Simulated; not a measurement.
**Molecular dynamics of GaH$_{5}$S (part 1 of 5)**

- system: GaH$_{5}$S
- method: RKS LDA/def2-SVP

It belongs to a series of runs on one base structure; here: dynamics from the highest image of the converged band.

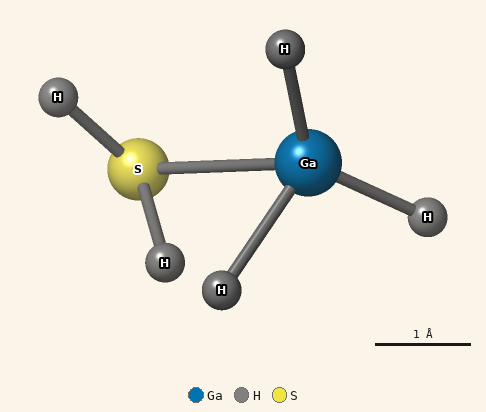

**Figure 1.** The input geometry (ball-and-stick view, seen at a tilt). Sticks mark near contacts. Bond lengths as drawn: Ga–H 1.55 to 1.72 Å, Ga–S 2.44 Å and H–S 1.37 to 1.66 Å.

The input
```yaml
crystal:
  periodic: [false, false, false]
  atoms:
    - { symbol: Ga, position_ang: [0.095607, -0.24403, -0.08688] }
    - { symbol: H, position_ang: [-0.098658, -0.077127, 1.612676] }
    - { symbol: H, position_ang: [1.543921, 0.207276, -0.421844] }
    - { symbol: H, position_ang: [-1.287559, -0.015554, -0.759079] }
    - { symbol: S, position_ang: [0.274978, -2.571249, 0.622847] }
    - { symbol: H, position_ang: [-1.075903, -2.765923, 0.594599] }
    - { symbol: H, position_ang: [0.048214, -1.198293, 1.521483] }
basis:
  gaussian: { orbitals: def2-SVP }
hamiltonian:
  xc: lda
md:
  timestep: 0.5
  n_steps: 200
  ensemble: nve
  temperature: 100.0
  initial_velocities: maxwell_boltzmann
  seed: 11562
```

Machine: 1 thread of Arm Neoverse V1, 24 GiB of memory available, shared host.

Command:
```bash
dft run input.yaml --threads 1 --pin off --max-ram 2048MiB --backend cpu --events-out ev --progress --plain --runs-dir out
```

Log
```
Engine: dft, aarch64-unknown-linux-gnu
Functional definition: SPW92
  exchange = slater_x
  correlation = pw_c
850 factors; their error is unknown
mean field evaluation 1: about -63160.8122 eV, gradient 3.4e1 eV
mean field evaluation 2: about -63160.2363 eV, gradient 4.6e1 eV
mean field evaluation 4: about -63162.4323 eV, gradient 1.9e0 eV
mean field evaluation 8: about -63162.4436 eV, gradient 2.3e-2 eV
mean field evaluation 16: about -63162.4030 eV, gradient 4.0e-5 eV
mean field -63162.40302744 eV, -2321.1754982440 hartree, gradient 4.0e-5 eV, S^2 0.000000; 0 other end points of the search recorded, 0 dependent functions left out
the calculation of the forces begins
reference -63162.40306114 eV, -2321.1754994823 hartree; 26, 26 occupied and 49, 49 virtual orbitals, 850 factors
md step     0: t =     0.00 fs  T =   100.0 K  F+E_penalty+E_count = -63162.40302744 eV  E_kin = 0.064630 eV  conserved = -63162.33839744 eV  (24 SCF iters)
these checks for a lower state are left out or cut short: starts, cluster_reference, orbital_swaps, neighbouring_geometries, increment
850 factors; their error is unknown
mean field -63162.40249498 eV, -2321.1754786764 hartree, gradient 8.6e-6 eV, S^2 0.000000; 0 other end points of the search recorded, 0 dependent functions left out
the calculation of the forces begins
reference -63162.40252870 eV, -2321.1754799156 hartree; 26, 26 occupied and 49, 49 virtual orbitals, 850 factors
md step     1: t =     0.50 fs  T =    99.2 K  F+E_penalty+E_count = -63162.40249498 eV  E_kin = 0.064100 eV  conserved = -63162.33839488 eV  (29 SCF iters)
[... from here on the SCF iterations and repeated set-up lines of each step are left out, up to the last step ...]
md step     2: t =     1.00 fs  T =    96.7 K  F+E_penalty+E_count = -63162.40088681 eV  E_kin = 0.062500 eV  conserved = -63162.33838707 eV  (29 SCF iters)
md step     3: t =     1.50 fs  T =    92.8 K  F+E_penalty+E_count = -63162.39832895 eV  E_kin = 0.059954 eV  conserved = -63162.33837540 eV  (29 SCF iters)
md step     4: t =     2.00 fs  T =    87.7 K  F+E_penalty+E_count = -63162.39501595 eV  E_kin = 0.056656 eV  conserved = -63162.33836002 eV  (29 SCF iters)
md step     5: t =     2.50 fs  T =    81.8 K  F+E_penalty+E_count = -63162.39119359 eV  E_kin = 0.052850 eV  conserved = -63162.33834332 eV  (29 SCF iters)
md step     6: t =     3.00 fs  T =    75.5 K  F+E_penalty+E_count = -63162.38713126 eV  E_kin = 0.048805 eV  conserved = -63162.33832646 eV  (29 SCF iters)
md step     7: t =     3.50 fs  T =    69.3 K  F+E_penalty+E_count = -63162.38309868 eV  E_kin = 0.044788 eV  conserved = -63162.33831109 eV  (29 SCF iters)
md step     8: t =     4.00 fs  T =    63.5 K  F+E_penalty+E_count = -63162.37934223 eV  E_kin = 0.041044 eV  conserved = -63162.33829832 eV  (29 SCF iters)
md step     9: t =     4.50 fs  T =    58.5 K  F+E_penalty+E_count = -63162.37606690 eV  E_kin = 0.037778 eV  conserved = -63162.33828910 eV  (29 SCF iters)
md step    10: t =     5.00 fs  T =    54.4 K  F+E_penalty+E_count = -63162.37342293 eV  E_kin = 0.035139 eV  conserved = -63162.33828352 eV  (29 SCF iters)
md step    11: t =     5.50 fs  T =    51.4 K  F+E_penalty+E_count = -63162.37150005 eV  E_kin = 0.033218 eV  conserved = -63162.33828171 eV  (29 SCF iters)
md step    12: t =     6.00 fs  T =    49.6 K  F+E_penalty+E_count = -63162.37032622 eV  E_kin = 0.032043 eV  conserved = -63162.33828305 eV  (29 SCF iters)
md step    13: t =     6.50 fs  T =    48.9 K  F+E_penalty+E_count = -63162.36987382 eV  E_kin = 0.031586 eV  conserved = -63162.33828780 eV  (29 SCF iters)
md step    14: t =     7.00 fs  T =    49.2 K  F+E_penalty+E_count = -63162.37006625 eV  E_kin = 0.031771 eV  conserved = -63162.33829476 eV  (29 SCF iters)
md step    15: t =     7.50 fs  T =    50.3 K  F+E_penalty+E_count = -63162.37079166 eV  E_kin = 0.032489 eV  conserved = -63162.33830309 eV  (29 SCF iters)
md step    16: t =     8.00 fs  T =    52.0 K  F+E_penalty+E_count = -63162.37191620 eV  E_kin = 0.033605 eV  conserved = -63162.33831160 eV  (25 SCF iters)
md step    17: t =     8.50 fs  T =    54.1 K  F+E_penalty+E_count = -63162.37329974 eV  E_kin = 0.034980 eV  conserved = -63162.33831985 eV  (29 SCF iters)
md step    18: t =     9.00 fs  T =    56.4 K  F+E_penalty+E_count = -63162.37480907 eV  E_kin = 0.036482 eV  conserved = -63162.33832681 eV  (29 SCF iters)
md step    19: t =     9.50 fs  T =    58.8 K  F+E_penalty+E_count = -63162.37633193 eV  E_kin = 0.038000 eV  conserved = -63162.33833191 eV  (28 SCF iters)
md step    20: t =    10.00 fs  T =    61.0 K  F+E_penalty+E_count = -63162.37778736 eV  E_kin = 0.039453 eV  conserved = -63162.33833450 eV  (28 SCF iters)
md step    21: t =    10.50 fs  T =    63.1 K  F+E_penalty+E_count = -63162.37913392 eV  E_kin = 0.040799 eV  conserved = -63162.33833445 eV  (28 SCF iters)
md step    22: t =    11.00 fs  T =    65.0 K  F+E_penalty+E_count = -63162.38037316 eV  E_kin = 0.042041 eV  conserved = -63162.33833171 eV  (27 SCF iters)
md step    23: t =    11.50 fs  T =    66.9 K  F+E_penalty+E_count = -63162.38154966 eV  E_kin = 0.043223 eV  conserved = -63162.33832659 eV  (27 SCF iters)
md step    24: t =    12.00 fs  T =    68.7 K  F+E_penalty+E_count = -63162.38274649 eV  E_kin = 0.044427 eV  conserved = -63162.33831939 eV  (26 SCF iters)
md step    25: t =    12.50 fs  T =    70.8 K  F+E_penalty+E_count = -63162.38407774 eV  E_kin = 0.045767 eV  conserved = -63162.33831093 eV  (27 SCF iters)
md step    26: t =    13.00 fs  T =    73.3 K  F+E_penalty+E_count = -63162.38567698 eV  E_kin = 0.047375 eV  conserved = -63162.33830208 eV  (27 SCF iters)
md step    27: t =    13.50 fs  T =    76.4 K  F+E_penalty+E_count = -63162.38768363 eV  E_kin = 0.049390 eV  conserved = -63162.33829369 eV  (27 SCF iters)
md step    28: t =    14.00 fs  T =    80.4 K  F+E_penalty+E_count = -63162.39022831 eV  E_kin = 0.051941 eV  conserved = -63162.33828701 eV  (27 SCF iters)
md step    29: t =    14.50 fs  T =    85.3 K  F+E_penalty+E_count = -63162.39341641 eV  E_kin = 0.055133 eV  conserved = -63162.33828302 eV  (27 SCF iters)
md step    30: t =    15.00 fs  T =    91.3 K  F+E_penalty+E_count = -63162.39731286 eV  E_kin = 0.059030 eV  conserved = -63162.33828262 eV  (27 SCF iters)
md step    31: t =    15.50 fs  T =    98.5 K  F+E_penalty+E_count = -63162.40192803 eV  E_kin = 0.063642 eV  conserved = -63162.33828642 eV  (27 SCF iters)
md step    32: t =    16.00 fs  T =   106.6 K  F+E_penalty+E_count = -63162.40720765 eV  E_kin = 0.068912 eV  conserved = -63162.33829548 eV  (27 SCF iters)
md step    33: t =    16.50 fs  T =   115.6 K  F+E_penalty+E_count = -63162.41302430 eV  E_kin = 0.074715 eV  conserved = -63162.33830925 eV  (27 SCF iters)
md step    34: t =    17.00 fs  T =   125.1 K  F+E_penalty+E_count = -63162.41917968 eV  E_kin = 0.080852 eV  conserved = -63162.33832753 eV  (27 SCF iters)
md step    35: t =    17.50 fs  T =   134.7 K  F+E_penalty+E_count = -63162.42541290 eV  E_kin = 0.087063 eV  conserved = -63162.33834952 eV  (25 SCF iters)
md step    36: t =    18.00 fs  T =   144.0 K  F+E_penalty+E_count = -63162.43142007 eV  E_kin = 0.093047 eV  conserved = -63162.33837280 eV  (27 SCF iters)
md step    37: t =    18.50 fs  T =   152.4 K  F+E_penalty+E_count = -63162.43688867 eV  E_kin = 0.098494 eV  conserved = -63162.33839425 eV  (27 SCF iters)
md step    38: t =    19.00 fs  T =   159.6 K  F+E_penalty+E_count = -63162.44154484 eV  E_kin = 0.103135 eV  conserved = -63162.33841020 eV  (27 SCF iters)
md step    39: t =    19.50 fs  T =   165.2 K  F+E_penalty+E_count = -63162.44521106 eV  E_kin = 0.106794 eV  conserved = -63162.33841659 eV  (27 SCF iters)
md step    40: t =    20.00 fs  T =   169.4 K  F+E_penalty+E_count = -63162.44786732 eV  E_kin = 0.109458 eV  conserved = -63162.33840957 eV  (27 SCF iters)
md step    41: t =    20.50 fs  T =   172.2 K  F+E_penalty+E_count = -63162.44970235 eV  E_kin = 0.111315 eV  conserved = -63162.33838744 eV  (27 SCF iters)
md step    42: t =    21.00 fs  T =   174.5 K  F+E_penalty+E_count = -63162.45113369 eV  E_kin = 0.112782 eV  conserved = -63162.33835155 eV  (27 SCF iters)
md step    43: t =    21.50 fs  T =   177.1 K  F+E_penalty+E_count = -63162.45277837 eV  E_kin = 0.114471 eV  conserved = -63162.33830755 eV  (26 SCF iters)
md step    44: t =    22.00 fs  T =   181.2 K  F+E_penalty+E_count = -63162.45536064 eV  E_kin = 0.117096 eV  conserved = -63162.33826496 eV  (26 SCF iters)
md step    45: t =    22.50 fs  T =   187.7 K  F+E_penalty+E_count = -63162.45956360 eV  E_kin = 0.121328 eV  conserved = -63162.33823511 eV  (26 SCF iters)
md step    46: t =    23.00 fs  T =   197.5 K  F+E_penalty+E_count = -63162.46585578 eV  E_kin = 0.127628 eV  conserved = -63162.33822761 eV  (24 SCF iters)
md step    47: t =    23.50 fs  T =   210.6 K  F+E_penalty+E_count = -63162.47434467 eV  E_kin = 0.136097 eV  conserved = -63162.33824756 eV  (24 SCF iters)
md step    48: t =    24.00 fs  T =   226.5 K  F+E_penalty+E_count = -63162.48470777 eV  E_kin = 0.146415 eV  conserved = -63162.33829229 eV  (24 SCF iters)
md step    49: t =    24.50 fs  T =   244.3 K  F+E_penalty+E_count = -63162.49623663 eV  E_kin = 0.157884 eV  conserved = -63162.33835235 eV  (24 SCF iters)
md step    50: t =    25.00 fs  T =   262.4 K  F+E_penalty+E_count = -63162.50798464 eV  E_kin = 0.169570 eV  conserved = -63162.33841422 eV  (24 SCF iters)
md step    51: t =    25.50 fs  T =   279.3 K  F+E_penalty+E_count = -63162.51897681 eV  E_kin = 0.180512 eV  conserved = -63162.33846440 eV  (24 SCF iters)
md step    52: t =    26.00 fs  T =   293.9 K  F+E_penalty+E_count = -63162.52842009 eV  E_kin = 0.189927 eV  conserved = -63162.33849294 eV  (24 SCF iters)
md step    53: t =    26.50 fs  T =   305.4 K  F+E_penalty+E_count = -63162.53585969 eV  E_kin = 0.197364 eV  conserved = -63162.33849543 eV  (24 SCF iters)
md step    54: t =    27.00 fs  T =   313.8 K  F+E_penalty+E_count = -63162.54125047 eV  E_kin = 0.202777 eV  conserved = -63162.33847309 eV  (24 SCF iters)
md step    55: t =    27.50 fs  T =   319.5 K  F+E_penalty+E_count = -63162.54494045 eV  E_kin = 0.206509 eV  conserved = -63162.33843139 eV  (24 SCF iters)
md step    56: t =    28.00 fs  T =   323.7 K  F+E_penalty+E_count = -63162.54758501 eV  E_kin = 0.209206 eV  conserved = -63162.33837887 eV  (24 SCF iters)
md step    57: t =    28.50 fs  T =   327.5 K  F+E_penalty+E_count = -63162.55001564 eV  E_kin = 0.211692 eV  conserved = -63162.33832374 eV  (24 SCF iters)
md step    58: t =    29.00 fs  T =   332.4 K  F+E_penalty+E_count = -63162.55309797 eV  E_kin = 0.214822 eV  conserved = -63162.33827633 eV  (24 SCF iters)
md step    59: t =    29.50 fs  T =   339.4 K  F+E_penalty+E_count = -63162.55758645 eV  E_kin = 0.219343 eV  conserved = -63162.33824364 eV  (24 SCF iters)
md step    60: t =    30.00 fs  T =   349.3 K  F+E_penalty+E_count = -63162.56400612 eV  E_kin = 0.225775 eV  conserved = -63162.33823110 eV  (24 SCF iters)
md step    61: t =    30.50 fs  T =   362.6 K  F+E_penalty+E_count = -63162.57256282 eV  E_kin = 0.234321 eV  conserved = -63162.33824191 eV  (24 SCF iters)
md step    62: t =    31.00 fs  T =   378.8 K  F+E_penalty+E_count = -63162.58309316 eV  E_kin = 0.244817 eV  conserved = -63162.33827641 eV  (24 SCF iters)
md step    63: t =    31.50 fs  T =   397.2 K  F+E_penalty+E_count = -63162.59506232 eV  E_kin = 0.256731 eV  conserved = -63162.33833098 eV  (24 SCF iters)
md step    64: t =    32.00 fs  T =   416.6 K  F+E_penalty+E_count = -63162.60762065 eV  E_kin = 0.269222 eV  conserved = -63162.33839830 eV  (24 SCF iters)
md step    65: t =    32.50 fs  T =   435.2 K  F+E_penalty+E_count = -63162.61972352 eV  E_kin = 0.281256 eV  conserved = -63162.33846706 eV  (24 SCF iters)
md step    66: t =    33.00 fs  T =   451.5 K  F+E_penalty+E_count = -63162.63031379 eV  E_kin = 0.291792 eV  conserved = -63162.33852218 eV  (24 SCF iters)
md step    67: t =    33.50 fs  T =   464.2 K  F+E_penalty+E_count = -63162.63855186 eV  E_kin = 0.300003 eV  conserved = -63162.33854856 eV  (24 SCF iters)
md step    68: t =    34.00 fs  T =   472.7 K  F+E_penalty+E_count = -63162.64404691 eV  E_kin = 0.305512 eV  conserved = -63162.33853490 eV  (24 SCF iters)
md step    69: t =    34.50 fs  T =   477.4 K  F+E_penalty+E_count = -63162.64702396 eV  E_kin = 0.308545 eV  conserved = -63162.33847928 eV  (23 SCF iters)
md step    70: t =    35.00 fs  T =   479.6 K  F+E_penalty+E_count = -63162.64834486 eV  E_kin = 0.309952 eV  conserved = -63162.33839316 eV  (23 SCF iters)
md step    71: t =    35.50 fs  T =   481.2 K  F+E_penalty+E_count = -63162.64932686 eV  E_kin = 0.311026 eV  conserved = -63162.33830118 eV  (23 SCF iters)
md step    72: t =    36.00 fs  T =   484.5 K  F+E_penalty+E_count = -63162.65136829 eV  E_kin = 0.313134 eV  conserved = -63162.33823388 eV  (23 SCF iters)
md step    73: t =    36.50 fs  T =   490.9 K  F+E_penalty+E_count = -63162.65548888 eV  E_kin = 0.317272 eV  conserved = -63162.33821662 eV  (23 SCF iters)
md step    74: t =    37.00 fs  T =   500.8 K  F+E_penalty+E_count = -63162.66195682 eV  E_kin = 0.323699 eV  conserved = -63162.33825784 eV  (23 SCF iters)
md step    75: t =    37.50 fs  T =   513.4 K  F+E_penalty+E_count = -63162.67016715 eV  E_kin = 0.331822 eV  conserved = -63162.33834530 eV  (23 SCF iters)
md step    76: t =    38.00 fs  T =   526.7 K  F+E_penalty+E_count = -63162.67882894 eV  E_kin = 0.340378 eV  conserved = -63162.33845116 eV  (24 SCF iters)
md step    77: t =    38.50 fs  T =   538.2 K  F+E_penalty+E_count = -63162.68638216 eV  E_kin = 0.347838 eV  conserved = -63162.33854459 eV  (23 SCF iters)
md step    78: t =    39.00 fs  T =   546.0 K  F+E_penalty+E_count = -63162.69146781 eV  E_kin = 0.352866 eV  conserved = -63162.33860202 eV  (23 SCF iters)
md step    79: t =    39.50 fs  T =   548.8 K  F+E_penalty+E_count = -63162.69328521 eV  E_kin = 0.354671 eV  conserved = -63162.33861384 eV  (23 SCF iters)
md step    80: t =    40.00 fs  T =   546.4 K  F+E_penalty+E_count = -63162.69174128 eV  E_kin = 0.353157 eV  conserved = -63162.33858385 eV  (22 SCF iters)
md step    81: t =    40.50 fs  T =   539.8 K  F+E_penalty+E_count = -63162.68739574 eV  E_kin = 0.348871 eV  conserved = -63162.33852457 eV  (22 SCF iters)
md step    82: t =    41.00 fs  T =   530.4 K  F+E_penalty+E_count = -63162.68126792 eV  E_kin = 0.342816 eV  conserved = -63162.33845174 eV  (22 SCF iters)
md step    83: t =    41.50 fs  T =   520.2 K  F+E_penalty+E_count = -63162.67458792 eV  E_kin = 0.336208 eV  conserved = -63162.33838033 eV  (22 SCF iters)
md step    84: t =    42.00 fs  T =   511.0 K  F+E_penalty+E_count = -63162.66855743 eV  E_kin = 0.330235 eV  conserved = -63162.33832197 eV  (22 SCF iters)
md step    85: t =    42.50 fs  T =   504.2 K  F+E_penalty+E_count = -63162.66415924 eV  E_kin = 0.325875 eV  conserved = -63162.33828434 eV  (22 SCF iters)
md step    86: t =    43.00 fs  T =   500.9 K  F+E_penalty+E_count = -63162.66202904 eV  E_kin = 0.323758 eV  conserved = -63162.33827129 eV  (22 SCF iters)
md step    87: t =    43.50 fs  T =   501.5 K  F+E_penalty+E_count = -63162.66238897 eV  E_kin = 0.324106 eV  conserved = -63162.33828335 eV  (22 SCF iters)
md step    88: t =    44.00 fs  T =   505.5 K  F+E_penalty+E_count = -63162.66503619 eV  E_kin = 0.326718 eV  conserved = -63162.33831813 eV  (22 SCF iters)
md step    89: t =    44.50 fs  T =   512.2 K  F+E_penalty+E_count = -63162.66938144 eV  E_kin = 0.331011 eV  conserved = -63162.33837031 eV  (22 SCF iters)
md step    90: t =    45.00 fs  T =   520.0 K  F+E_penalty+E_count = -63162.67453563 eV  E_kin = 0.336104 eV  conserved = -63162.33843183 eV  (22 SCF iters)
md step    91: t =    45.50 fs  T =   527.5 K  F+E_penalty+E_count = -63162.67944329 eV  E_kin = 0.340952 eV  conserved = -63162.33849171 eV  (23 SCF iters)
md step    92: t =    46.00 fs  T =   533.1 K  F+E_penalty+E_count = -63162.68305975 eV  E_kin = 0.344523 eV  conserved = -63162.33853705 eV  (23 SCF iters)
md step    93: t =    46.50 fs  T =   535.4 K  F+E_penalty+E_count = -63162.68455662 eV  E_kin = 0.346001 eV  conserved = -63162.33855544 eV  (23 SCF iters)
md step    94: t =    47.00 fs  T =   533.8 K  F+E_penalty+E_count = -63162.68352063 eV  E_kin = 0.344983 eV  conserved = -63162.33853783 eV  (23 SCF iters)
md step    95: t =    47.50 fs  T =   528.6 K  F+E_penalty+E_count = -63162.68009329 eV  E_kin = 0.341610 eV  conserved = -63162.33848333 eV  (23 SCF iters)
md step    96: t =    48.00 fs  T =   520.8 K  F+E_penalty+E_count = -63162.67498536 eV  E_kin = 0.336583 eV  conserved = -63162.33840229 eV  (23 SCF iters)
md step    97: t =    48.50 fs  T =   512.2 K  F+E_penalty+E_count = -63162.66932183 eV  E_kin = 0.331006 eV  conserved = -63162.33831591 eV  (23 SCF iters)
md step    98: t =    49.00 fs  T =   504.5 K  F+E_penalty+E_count = -63162.66432663 eV  E_kin = 0.326076 eV  conserved = -63162.33825047 eV  (24 SCF iters)
md step    99: t =    49.50 fs  T =   499.3 K  F+E_penalty+E_count = -63162.66093232 eV  E_kin = 0.322705 eV  conserved = -63162.33822739 eV  (22 SCF iters)
md step   100: t =    50.00 fs  T =   497.0 K  F+E_penalty+E_count = -63162.65945797 eV  E_kin = 0.321202 eV  conserved = -63162.33825551 eV  (21 SCF iters)
md step   101: t =    50.50 fs  T =   496.9 K  F+E_penalty+E_count = -63162.65948562 eV  E_kin = 0.321160 eV  conserved = -63162.33832519 eV  (23 SCF iters)
md step   102: t =    51.00 fs  T =   497.6 K  F+E_penalty+E_count = -63162.65999822 eV  E_kin = 0.321584 eV  conserved = -63162.33841375 eV  (23 SCF iters)
md step   103: t =    51.50 fs  T =   497.0 K  F+E_penalty+E_count = -63162.65971588 eV  E_kin = 0.321222 eV  conserved = -63162.33849418 eV  (23 SCF iters)
md step   104: t =    52.00 fs  T =   493.5 K  F+E_penalty+E_count = -63162.65749500 eV  E_kin = 0.318950 eV  conserved = -63162.33854534 eV  (23 SCF iters)
md step   105: t =    52.50 fs  T =   486.0 K  F+E_penalty+E_count = -63162.65264455 eV  E_kin = 0.314087 eV  conserved = -63162.33855746 eV  (23 SCF iters)
md step   106: t =    53.00 fs  T =   474.3 K  F+E_penalty+E_count = -63162.64507466 eV  E_kin = 0.306542 eV  conserved = -63162.33853231 eV  (23 SCF iters)
md step   107: t =    53.50 fs  T =   459.2 K  F+E_penalty+E_count = -63162.63526946 eV  E_kin = 0.296789 eV  conserved = -63162.33848000 eV  (23 SCF iters)
md step   108: t =    54.00 fs  T =   442.1 K  F+E_penalty+E_count = -63162.62413164 eV  E_kin = 0.285717 eV  conserved = -63162.33841441 eV  (23 SCF iters)
md step   109: t =    54.50 fs  T =   424.6 K  F+E_penalty+E_count = -63162.61276628 eV  E_kin = 0.274417 eV  conserved = -63162.33834899 eV  (23 SCF iters)
md step   110: t =    55.00 fs  T =   408.4 K  F+E_penalty+E_count = -63162.60226469 eV  E_kin = 0.263970 eV  conserved = -63162.33829500 eV  (23 SCF iters)
md step   111: t =    55.50 fs  T =   395.0 K  F+E_penalty+E_count = -63162.59352355 eV  E_kin = 0.255263 eV  conserved = -63162.33826052 eV  (23 SCF iters)
md step   112: t =    56.00 fs  T =   385.1 K  F+E_penalty+E_count = -63162.58711581 eV  E_kin = 0.248866 eV  conserved = -63162.33824987 eV  (22 SCF iters)
md step   113: t =    56.50 fs  T =   379.0 K  F+E_penalty+E_count = -63162.58321722 eV  E_kin = 0.244953 eV  conserved = -63162.33826470 eV  (23 SCF iters)
md step   114: t =    57.00 fs  T =   376.4 K  F+E_penalty+E_count = -63162.58158239 eV  E_kin = 0.243279 eV  conserved = -63162.33830329 eV  (23 SCF iters)
```

Cost: the LDA/def2-SVP dynamics run behind this (7 atoms in its input) needed 3.7 min (wall time) on one thread of Arm Neoverse V1. The machine was shared with other jobs. The program was a development build.
